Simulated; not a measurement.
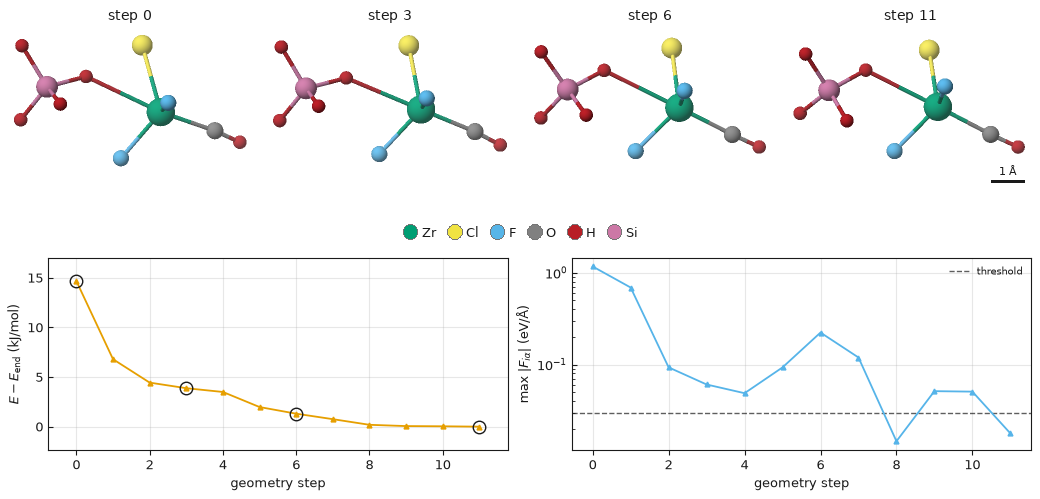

Frames of a relaxation of ZrSiH$_{5}$OClF$_{2}$, marked on the history of the run. Style: ball-and-stick. Shown at a tilt.

The run was meant to prepare an end point of a later path (reaction) calculation, from a guessed geometry; whether the relaxed structure still is that end point isn't judged here.

Computed with RKS PBE-D4/def2-SVP.

The input:
```yaml
crystal:
  periodic: [false, false, false]
  atoms:
    - { symbol: Zr, position_ang: [-0.189358, 0.223092, 0.023555] }
    - { symbol: Cl, position_ang: [-0.366704, 0.501649, 2.48081] }
    - { symbol: F, position_ang: [1.576389, 0.530665, -0.640851] }
    - { symbol: O, position_ang: [-1.317595, 1.550322, -0.740361] }
    - { symbol: H, position_ang: [-1.999729, 2.1322, -1.107185] }
    - { symbol: F, position_ang: [-0.836601, -1.468195, -0.600175] }
    - { symbol: Si, position_ang: [1.777183, -2.738968, 1.385079] }
    - { symbol: H, position_ang: [0.833891, -3.881826, 1.145783] }
    - { symbol: H, position_ang: [2.701091, -2.573909, 0.212373] }
    - { symbol: H, position_ang: [2.566813, -2.964795, 2.642912] }
    - { symbol: H, position_ang: [0.99602, -1.493636, 1.57426] }
basis:
  gaussian: { orbitals: def2-SVP }
hamiltonian:
  xc: pbe
  dispersion: d4
relax:
  f_tol: 0.03
  max_steps: 50
output:
  orbitals: {}
```

Launched with:
```bash
dft run input.yaml --threads 4 --pin off --max-ram 5120MiB --backend cpu --events-out ev --progress --plain --runs-dir out
```

Q: What happens along the run?

A: The atom that moves furthest after the best rigid fit is H9 (0.63 Å). By element the largest moves are H 0.63 Å, F 0.55 Å, Cl 0.50 Å, O 0.22 Å, Zr 0.21 Å, Si 0.13 Å. Among the contacts that change: Zr1–Cl2 2.479 → 2.376 Å, Zr1–H11 2.599 → 2.566 Å, Si7–H11 1.482 → 1.515 Å, Zr1–F6 1.915 → 1.924 Å. Among the angles between lasting bonds that change: Zr1–O4–H5 171.4° → 177.2°, F3–Zr1–F6 109.9° → 112.4°. After 11 geometry steps the energy has fallen by 14.7 kJ/mol. Largest force component: 1.2 eV/Å at the start, 0.018 eV/Å at the end. The forces were under the threshold at step 8 (counted from 0), but the run went on from there. Cost: 22 s on 4 threads of Arm Neoverse V2 (shared host), peak memory 0.21 GiB. From step 0 to 3: Cl2 moves most (0.23 Å), energy −10.8 kJ/mol. From step 3 to 6: H9 moves most (0.41 Å), energy −2.57 kJ/mol. From step 6 to 11: H9 moves most (0.23 Å), energy −1.31 kJ/mol.

| step | E − E(0), kJ/mol | largest force component, eV/Å |
| --- | --- | --- |
| 0 | 0.00 | 1.1711 |
| 1 | -7.88 | 0.6908 |
| 2 | -10.24 | 0.0932 |
| 3 | -10.80 | 0.0607 |
| 4 | -11.18 | 0.0488 |
| 5 | -12.70 | 0.0932 |
| 6 | -13.37 | 0.2232 |
| 7 | -13.92 | 0.1194 |
| 8 | -14.49 | 0.0146 |
| 9 | -14.62 | 0.0513 |
| 10 | -14.64 | 0.0507 |
| 11 | -14.68 | 0.0178 |
